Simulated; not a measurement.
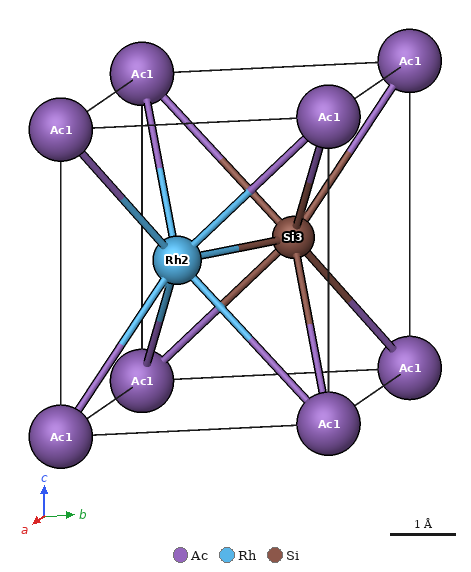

Starting structure of solid AcSiRh (built on the BaPtSb type) (coarse preliminary run). A ball-and-stick model of the cell of the calculation, seen slightly off an axis.

Case: volume 25.925 Å^3/atom.

These are results of DFT PBEsol, scalar-relativistic, plane waves, PAW, not measurements.

The input:
```yaml
crystal:
  lattice:
    - [4.2809123477, 0.0, 0.0]
    - [-2.1404561739, 3.7073788445, 0.0]
    - [0.0, 0.0, 4.9004582091]
  atoms:
    - { symbol: Ac, position: [0.0, 0.0, 0.0] }
    - { symbol: Rh, position: [0.6666666667, 0.3333333333, 0.5] }
    - { symbol: Si, position: [0.3333333333, 0.6666666667, 0.5] }
basis:
  ecutwfc: 600
  ecutrho_ratio: 5
kpoints:
  mp_grid: { grid: [6, 6, 4] }
hamiltonian:
  xc: pbesol
scf:
  occupations: { method: gaussian, width: 0.05 }
output:
  forces: true
  stress: true
  eigenvalues: true
relax:
  f_tol: 0.04
  max_steps: 40
  cell: { stress_tol: 0.4, fix: [volume] }
```

Command:
```bash
dft run input.yaml --threads 4 --pin off --max-ram 4096MiB --backend cpu --events-out ev --progress --plain --runs-dir out
```

> What does the optimiser find from here?

The energy falls by 0.5 meV per atom in 1 accepted move (2 points after the start). All forces vanish by symmetry, so only the cell relaxes. The pressure goes from −10.06 to −10.14 GPa. At 1 point the geometry stayed and the basis and grid were re-selected for the new cell (energy shift of less than 0.05 meV per atom at most each time). The atoms keep their places relative to the cell (all moves are under 0.005 Å). The drawn cell changes at constant volume: a = b 4.281 → 4.293 Å (+0.3 %), c 4.900 → 4.874 Å (−0.5 %). Among the contacts that change: Rh2–Si3 2.472 → 2.478 Å, Ac1–Si3 3.480 → 3.476 Å, Ac1–Rh2 3.480 → 3.476 Å. The space group stays P-6m2 (No. 187). Cost: 8 s on 4 threads of Arm Neoverse V1 (shared host), peak memory 0.56 GiB.

Step by step:

```csv
step,"E − E(0), meV/atom","pressure, GPa",note
0,0.00,-10.06,
1,-0.52,-10.14,
2,-0.52,-10.14,"same geometry, new basis"
```

The structure at the end:

```xyz
3
Lattice="4.2925 0.0000 0.0000 -2.1463 3.7174 0.0000 0.0000 0.0000 4.8740" Properties=species:S:1:pos:R:3 pbc="T T T"
Ac    2.1463    3.7174    0.0000
Rh    2.1463    1.2391    2.4370
Si    0.0000    2.4783    2.4370
```
